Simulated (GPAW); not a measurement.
## Local fields in the sheet polarisability of LiH (honeycomb monolayer)

Wanted: the sheet polarisability of LiH (honeycomb monolayer), with cost.

Program: GPAW 26.7.0. Level of theory: LDA and many-body steps on it, plane waves. Results are calculated unless marked as measured.

### 1. The structure

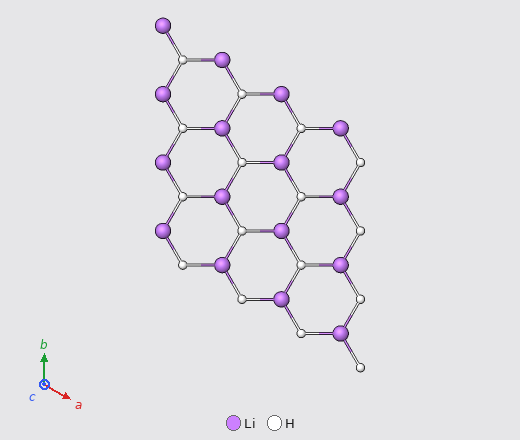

The cell as given, from above (lithium purple, hydrogen white). 4×4×1 cells are drawn.

The cell holds 2 atoms: 1 Li and 1 H. Cell: a = 3.058 Å, b = 3.058 Å, c = 11.400 Å, α = 90.0°, β = 90.0°, γ = 120.0°. Vacuum lies along c.

Structure file:

```xyz
2
Lattice="3.0580 0.0000 0.0000 -1.5290 2.6483 0.0000 0.0000 0.0000 11.4000" Properties=species:S:1:pos:R:3
Li    0.0000    1.7655    5.7042
H     1.5290    0.8828    5.6958
```

The structure was relaxed with LDA. The runs that relaxed it are not among those shown.

### 2. Empty states on the mesh, 24×24×1 mesh, 122 bands

This step: GPAW 26.7.0; DFT, LDA, plane waves, PAW.

The sums over transitions need many empty states on a uniform mesh; this step solves for them.

File run.py:

```python
import json
import numpy as np
from gpaw.mpi import world
from gpaw import GPAW

calc = GPAW('gs.gpw').fixed_density(kpts={'size': (24, 24, 1), 'gamma': True},
    nbands=142,
    convergence={'bands': 122},
    txt='nscf.txt')
calc.write('full.gpw', mode='all')
res = {}
kpts = calc.get_ibz_k_points()
res['kpts'] = kpts
res['eigenvalues'] = [calc.get_eigenvalues(kpt=k) for k in range(len(kpts))]
res['n_electrons'] = calc.get_number_of_electrons()

if world.rank == 0:
    with open('result.json', 'w') as f:
        json.dump(res, f, default=lambda x: x.tolist())
```

On the command line:

```bash
$ mpirun -n 4 gpaw python run.py
```

Numbers of over 12 decimals in the logs are rounded to 6 here.

The program printed:

```text
Diagonalizing LCAO Hamiltonian
Converting LCAO to pw mode
convergence criteria:
- Maximum integral of absolute [eigenst]ate change: 4e-08 eV^2 / valence electron
maximum number of iterations: 100

SCF iterations
|iter     |     time |      energy | eigst |  dens |
|iter:   1|  |             | +5.39 |       |
|iter:   2|  |             | +4.15 |       |
|iter:   3|  |             | +3.00 |       |
[...]
|iter:  17|  |             | -7.10 |       |
|iter:  18|  |             | -7.39 |       |
|iter:  19|  |             | -7.68c|       |
SCF steps: 19
  __  _  _
 | _ |_)|_||  |
 |__||  | ||/\| - 26.7.0

Input parameters:
  mode=PW(ecut=600.0),
  convergence={'bands': 122},
  gpts=array([18, 18, 70]),
  kpts=MonkhorstPack(size=(24, 24, 1), gamma=True),
  maxiter=100,
  nbands=142,
  occupations=Occupations(name='fermi-dirac', width=0.001, fixmagmom=False),
  parallel={},
  xc=XC(name='LDA')
# Writing to full.gpw (mode='all')
  [... matrices ...]

timing:  # [seconds]
  Total: 0.125  # ━━━━━━━━━━━━━━━━━━━━━━━━━━━━━━━━━━━━━━━━━━━━━━━━━━━━━━━━━━━
```

Run time: 4 min. Hardware: 4 MPI ranks of Arm Neoverse V1, shared host; peak memory 1.2 GiB.

Numbers from this step:

```
gap                                                           : 3.288 eV
k of the valence top                                          : 0.3333, 0.3333, 0
k of the conduction bottom                                    : 0, 0, 0
least direct gap                                              : 5.267 eV
k points computed                                             : 61
lowest point of the top converged band, above the valence top : 67.3518 eV
```

On this mesh the gap is 3.288 eV.

### 3. RPA response

The response function is computed on a frequency grid, with local fields up to the given cutoff.

This step: linear response, RPA, on LDA, plane waves, PAW.

File run.py:

```python
import json
import numpy as np
from gpaw.mpi import world
from gpaw.response.df import DielectricFunction

df = DielectricFunction('full.gpw',
    ecut=50,
    nbands=122,
    eta=0.2,
    frequencies={'type': 'nonlinear', 'domega0': 0.05, 'omega2': 10.0},
    intraband=False,
    truncation='2D',
    txt='df.txt')
res = {'optical': {}, 'eels': []}
for d in 'x':
    y0, y = df.get_polarizability(direction=d, xc='RPA', filename=None)
    res['optical'][d] = [y0.real, y0.imag, y.real, y.imag]
res['w'] = df.get_frequencies()
for q_c in [[0.0416666667, 0, 0], [0.25, 0, 0], [0.5, 0, 0], [0.75, 0, 0], [1.25, 0, 0]]:
    res['eels'].append(df.get_eels_spectrum(q_c=q_c, xc='RPA', filename=None))

if world.rank == 0:
    with open('result.json', 'w') as f:
        json.dump(res, f, default=lambda x: x.tolist())
```

On the command line:

```bash
$ mpirun -n 4 gpaw python run.py
```

The program printed:

```text
Using integrator: PointIntegrator
NonLinearFrequencyDescriptor(from 0.000 to 78.252 eV, 370 points)
Nonperiodic BCs:  [False False  True]
Using integrator: PointIntegrator
NonLinearFrequencyDescriptor(from 0.000 to 78.252 eV, 370 points)
Nonperiodic BCs:  [False False  True]

Calculating chi0 body with:
    Ground state adapter containing:
    Number of spins: 1
    Number of kpoints: 576
    Number of irreducible kpoints: 61
    Number of completely occupied states: 1
    Number of partially occupied states: 1
    Occupied states memory: 0.346069 M / cpu

    Linear response parametrization:
    q_c: [0.0, 0.0, 0.0]
    Number of frequency points: 370
    Planewave cutoff: 50.0
    Number of bands: 122
    Number of planewaves: 67
    Broadening (eta): 0.2
    comm.size: 4
    kncomm.size: 4
    blockcomm.size: 1

    Memory estimate of potentially large arrays:
        chi0_wGG: 25.343781 M / cpu
Integrating chi0 body.

Symmetries of q_c:
    Direct symmetries (Uq -> q): 6
    Indirect symmetries (TUq -> q): 6
In total 12 allowed symmetries.

  [... matrices ...]
61 groups of equivalent kpoints. 89.409722% reduction.

Integral kind: spectral function

Calculating chi0 optical extensions with:
    Ground state adapter containing:
    Number of spins: 1
    Number of kpoints: 576
    Number of irreducible kpoints: 61
    Number of completely occupied states: 1
    Number of partially occupied states: 1
    Occupied states memory: 0.346069 M / cpu

    Linear response parametrization:
    Number of frequency points: 370
    Planewave cutoff: 50.0
    Number of bands: 122
    Number of planewaves: 67
    Broadening (eta): 0.2
Integrating chi0 head and wings.

Symmetries of q_c:
    Direct symmetries (Uq -> q): 6
    Indirect symmetries (TUq -> q): 6
In total 12 allowed symmetries.

  [... matrices ...]
61 groups of equivalent kpoints. 89.409722% reduction.

Integral kind: spectral function wings

Calculating chi0 body with:
    Ground state adapter containing:
    Number of spins: 1
    Number of kpoints: 576
    Number of irreducible kpoints: 61
    Number of completely occupied states: 1
    Number of partially occupied states: 1
    Occupied states memory: 0.346069 M / cpu

    Linear response parametrization:
    q_c: [0.0416666667, 0.0, 0.0]
    Number of frequency points: 370
    Planewave cutoff: 50.0
    Number of bands: 122
    Number of planewaves: 73
    Broadening (eta): 0.2
    comm.size: 4
    kncomm.size: 4
    blockcomm.size: 1

    Memory estimate of potentially large arrays:
        chi0_wGG: 30.086212 M / cpu
Integrating chi0 body.

Symmetries of q_c:
    Direct symmetries (Uq -> q): 2
    Indirect symmetries (TUq -> q): 0
In total 2 allowed symmetries.

  [... matrices ...]
300 groups of equivalent kpoints. 47.916667% reduction.

Integral kind: spectral function

[... 4 further calls ...]
```

Run time: 65 s. Hardware: 4 MPI ranks; peak memory 1.2 GiB; 4.3 min of CPU time.

This step gave:

| Quantity | Value |
| --- | --- |
| static polarisability of the sheet (Å) | 0.3488 |
| the same without local fields | 0.4132 |

The static value is 0.35.

The Im polarisability of the sheet has structure finer than the step of the table below, so its rows give means over 2.5 eV, whole bins alone (the curve runs from 0 to 39.8 eV). Peaks (eV: height): xx, no local fields 6.40: 1.84, 9.20: 0.480; xx, local fields 6.40: 1.46, 9.40: 0.440.

RPA, broadening 0.2 eV. Table of Im polarisability of the sheet by photon energy; means over each step:

```
photon energy (eV)  xx, no local fields (Å)  xx, local fields (Å)
               2.5                   0.0147                0.0109
               5.0                    0.549                 0.344
               7.5                    0.731                 0.712
              10.0                    0.262                 0.235
              12.5                    0.173                 0.170
              15.0                   0.0744                 0.102
              17.5                   0.0414                0.0586
              20.0                   0.0143                0.0249
              22.5                   0.0122                0.0166
              25.0                  0.00784                0.0120
              27.5                  0.00583               0.00903
              30.0                  0.00379               0.00563
              32.5                  0.00291               0.00439
              35.0                  0.00227               0.00341
              37.5                  0.00184               0.00298
```

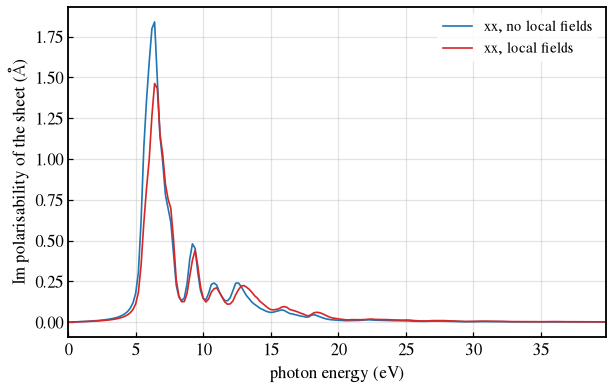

Im polarisability of the sheet, plotted against photon energy.

### 4. RPA response, fewer bands (24×24×1 mesh, 6 bands, screening to 50 eV, broadening 0.2 eV)

Edit run.py of step 3 so:

```diff
@@ -7,3 +7,3 @@
     ecut=50,
-    nbands=122,
+    nbands=6,
     eta=0.2,
@@ -18,3 +18,3 @@
 res['w'] = df.get_frequencies()
-for q_c in [[0.0416666667, 0, 0], [0.25, 0, 0], [0.5, 0, 0], [0.75, 0, 0], [1.25, 0, 0]]:
+for q_c in []:
     res['eels'].append(df.get_eels_spectrum(q_c=q_c, xc='RPA', filename=None))
```

On the command line:

```bash
$ mpirun -n 4 gpaw python run.py
```

The program printed:

```text
Using integrator: PointIntegrator
NonLinearFrequencyDescriptor(from 0.000 to 14.097 eV, 179 points)
Nonperiodic BCs:  [False False  True]
Using integrator: PointIntegrator
NonLinearFrequencyDescriptor(from 0.000 to 14.097 eV, 179 points)
Nonperiodic BCs:  [False False  True]

Calculating chi0 body with:
    Ground state adapter containing:
    Number of spins: 1
    Number of kpoints: 576
    Number of irreducible kpoints: 61
    Number of completely occupied states: 1
    Number of partially occupied states: 1
    Occupied states memory: 0.346069 M / cpu

    Linear response parametrization:
    q_c: [0.0, 0.0, 0.0]
    Number of frequency points: 179
    Planewave cutoff: 50.0
    Number of bands: 6
    Number of planewaves: 67
    Broadening (eta): 0.2
    comm.size: 4
    kncomm.size: 4
    blockcomm.size: 1

    Memory estimate of potentially large arrays:
        chi0_wGG: 12.260910 M / cpu
Integrating chi0 body.

Symmetries of q_c:
    Direct symmetries (Uq -> q): 6
    Indirect symmetries (TUq -> q): 6
In total 12 allowed symmetries.

  [... matrices ...]
61 groups of equivalent kpoints. 89.409722% reduction.

Integral kind: spectral function

Calculating chi0 optical extensions with:
    Ground state adapter containing:
    Number of spins: 1
    Number of kpoints: 576
    Number of irreducible kpoints: 61
    Number of completely occupied states: 1
    Number of partially occupied states: 1
    Occupied states memory: 0.346069 M / cpu

    Linear response parametrization:
    Number of frequency points: 179
    Planewave cutoff: 50.0
    Number of bands: 6
    Number of planewaves: 67
    Broadening (eta): 0.2
Integrating chi0 head and wings.

Symmetries of q_c:
    Direct symmetries (Uq -> q): 6
    Indirect symmetries (TUq -> q): 6
In total 12 allowed symmetries.

  [... matrices ...]
61 groups of equivalent kpoints. 89.409722% reduction.

Integral kind: spectral function wings
```

Wall time 3.2 s (4 MPI ranks); peak memory 0.51 GiB; 12 s of CPU time.

This step gave:

* static polarisability of the sheet (Å): 0.3363
* the same without local fields: 0.3831

### 5. RPA response, scissors (24×24×1 mesh, 122 bands, screening to 50 eV, broadening 0.2 eV)

Edit run.py of step 4 so:

```diff
@@ -7,3 +7,3 @@
     ecut=50,
-    nbands=6,
+    nbands=122,
     eta=0.2,
@@ -12,2 +12,3 @@
     truncation='2D',
+    eshift=0.5,
     txt='df.txt')
```

On the command line:

```bash
$ mpirun -n 4 gpaw python run.py
```

The program printed:

```text
Using integrator: PointIntegrator
NonLinearFrequencyDescriptor(from 0.000 to 78.252 eV, 370 points)
Nonperiodic BCs:  [False False  True]
Using integrator: PointIntegrator
NonLinearFrequencyDescriptor(from 0.000 to 78.252 eV, 370 points)
Nonperiodic BCs:  [False False  True]

Calculating chi0 body with:
    Ground state adapter containing:
    Number of spins: 1
    Number of kpoints: 576
    Number of irreducible kpoints: 61
    Number of completely occupied states: 1
    Number of partially occupied states: 1
    Occupied states memory: 0.346069 M / cpu

    Linear response parametrization:
    q_c: [0.0, 0.0, 0.0]
    Number of frequency points: 370
    Planewave cutoff: 50.0
    Number of bands: 122
    Number of planewaves: 67
    Broadening (eta): 0.2
    comm.size: 4
    kncomm.size: 4
    blockcomm.size: 1

    Memory estimate of potentially large arrays:
        chi0_wGG: 25.343781 M / cpu
Integrating chi0 body.

Symmetries of q_c:
    Direct symmetries (Uq -> q): 6
    Indirect symmetries (TUq -> q): 6
In total 12 allowed symmetries.

  [... matrices ...]
61 groups of equivalent kpoints. 89.409722% reduction.

Integral kind: spectral function

Calculating chi0 optical extensions with:
    Ground state adapter containing:
    Number of spins: 1
    Number of kpoints: 576
    Number of irreducible kpoints: 61
    Number of completely occupied states: 1
    Number of partially occupied states: 1
    Occupied states memory: 0.346069 M / cpu

    Linear response parametrization:
    Number of frequency points: 370
    Planewave cutoff: 50.0
    Number of bands: 122
    Number of planewaves: 67
    Broadening (eta): 0.2
Integrating chi0 head and wings.

Symmetries of q_c:
    Direct symmetries (Uq -> q): 6
    Indirect symmetries (TUq -> q): 6
In total 12 allowed symmetries.

  [... matrices ...]
61 groups of equivalent kpoints. 89.409722% reduction.

Integral kind: spectral function wings
```

Wall time 7.4 s (4 MPI ranks); peak memory 1.1 GiB.

This step gave:

```
static polarisability of the sheet (Å) : 0.3278
the same without local fields          : 0.3857
```

The static value is 0.33.

### 6. RPA response, no empty band (24×24×1 mesh, 1 bands, screening to 30 eV, broadening 0.2 eV)

Edit run.py of step 5 so:

```diff
@@ -6,4 +6,4 @@
 df = DielectricFunction('full.gpw',
-    ecut=50,
-    nbands=122,
+    ecut=30,
+    nbands=1,
     eta=0.2,
@@ -12,3 +12,2 @@
     truncation='2D',
-    eshift=0.5,
     txt='df.txt')
```

On the command line:

```bash
$ mpirun -n 4 gpaw python run.py
```

The program printed:

```text
Using integrator: PointIntegrator
NonLinearFrequencyDescriptor(from 0.000 to 2.004 eV, 38 points)
Nonperiodic BCs:  [False False  True]
Using integrator: PointIntegrator
NonLinearFrequencyDescriptor(from 0.000 to 2.004 eV, 38 points)
Nonperiodic BCs:  [False False  True]

Calculating chi0 body with:
    Ground state adapter containing:
    Number of spins: 1
    Number of kpoints: 576
    Number of irreducible kpoints: 61
    Number of completely occupied states: 1
    Number of partially occupied states: 1
    Occupied states memory: 0.346069 M / cpu

[...]
Ground state adapter containing:
    Number of spins: 1
    Number of kpoints: 576
    Number of irreducible kpoints: 61
    Number of completely occupied states: 1
    Number of partially occupied states: 1
    Occupied states memory: 0.346069 M / cpu

    Linear response parametrization:
    Number of frequency points: 38
    Planewave cutoff: 30.0
    Number of bands: 1
    Number of planewaves: 41
    Broadening (eta): 0.2
Integrating chi0 head and wings.

Symmetries of q_c:
    Direct symmetries (Uq -> q): 6
    Indirect symmetries (TUq -> q): 6
In total 12 allowed symmetries.

  [... matrices ...]
61 groups of equivalent kpoints. 89.409722% reduction.

Integral kind: spectral function wings
```

Wall time 2.8 s (4 MPI ranks); peak memory 0.51 GiB; 11 s of CPU time.

This step gave:

```
static polarisability of the sheet (Å) : 0
the same without local fields          : 0
```

The run ended normally, though the input holds a fault or crude settings.

The fault put into this input: no empty band.

### 7. The runs together

Times are wall times on 4 MPI ranks of Arm Neoverse V1, shared host, good to a factor of about two.

The polarisability of a sheet is α = (ε − 1) L / 4π, with L the height of the cell, and does not depend on L.

```
                                                                                     run  static polarisability (Å)  without local fields   time
                                                                            RPA response                       0.35                  0.41   65 s
RPA response, fewer bands (24×24×1 mesh, 6 bands, screening to 50 eV, broadening 0.2 eV)                       0.34                  0.38  3.2 s
 RPA response, scissors (24×24×1 mesh, 122 bands, screening to 50 eV, broadening 0.2 eV)                       0.33                  0.39  7.4 s
```

### 8. Outcome

```json
{
 "RPA response": "static polarisability (Å) 0.35",
 "RPA response, fewer bands (24×24×1 mesh, 6 bands, screening to 50 eV, broadening 0.2 eV)": "static polarisability (Å) 0.34",
 "RPA response, scissors (24×24×1 mesh, 122 bands, screening to 50 eV, broadening 0.2 eV)": "static polarisability (Å) 0.33"
}
```

In words: In the optical limit the electronic static polarisability (Å) is 0.35, against 0.41 without local fields. RPA response, fewer bands (24×24×1 mesh, 6 bands, screening to 50 eV, broadening 0.2 eV): static polarisability (Å) = 0.34. RPA response, scissors (24×24×1 mesh, 122 bands, screening to 50 eV, broadening 0.2 eV): static polarisability (Å) = 0.33. ε(0) converges slowly with a Γ-centred mesh, and this one is not shown settled. Unless a shift is named, the levels are those of the density functional, and only a kernel with a long-range part can bind an exciton.

[Paths, hosts, dates, memory and timing lines, banners, echoed tables and standing remarks are left out of the program output.]

[Logs are printed without paths, hosts, clocks, repeated set-up lines and the standing remarks that a program may print on its own settings, such as how far it seeks lower states.]

[Runs of the session that timed out or met a known fault of the program may be left out.]

[Hosts, paths, dates, database ids (printed as entryN), source tags and the programs' standing remarks are cut or masked in the printed files.]
